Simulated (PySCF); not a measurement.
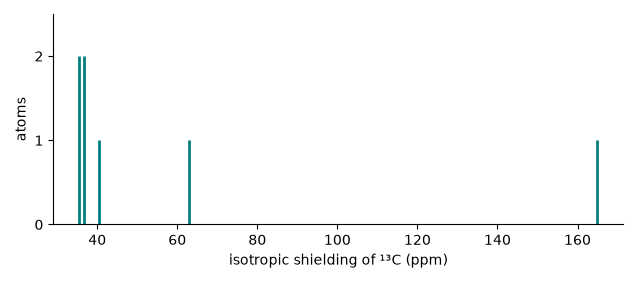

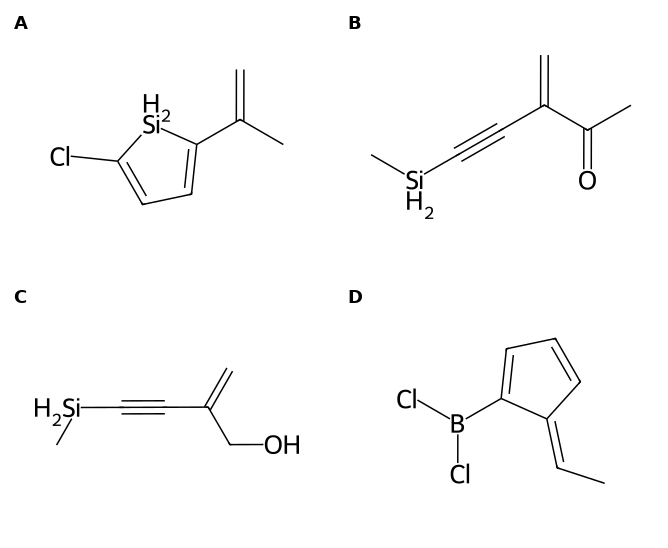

The sticks are computed shieldings of one of the molecules, for one fixed geometry (GFN2-xTB) with near-equal lines merged to their mean. Low shielding means a high chemical shift. Method: GIAO PBE0/pcSseg-1 NMR shielding, non-relativistic, gas phase (PySCF 2.14.0).

**Which molecule gives this pattern?**

A, `C=C(C)C1=CC=C(Cl)[SiH2]1`. Its 7 C atoms give lines at 35.5 (2 atoms), 36.7 (2 atoms), 40.4, 62.9, 165.0 ppm.

The geometry is semi-empirical. Around B, Si such bond lengths and angles can be off by a tenth of an ångström or more and by several degrees, and values that hang on the shape move with them.

Run times: 4 timed runs behind this (PBE0/pcSseg-1 NMR shielding; inputs of 17 to 19 atoms) took 38 to 72 s of wall time each, on one thread of Arm Neoverse V1 or Arm Neoverse V2. The hosts were shared, so the times are rough.
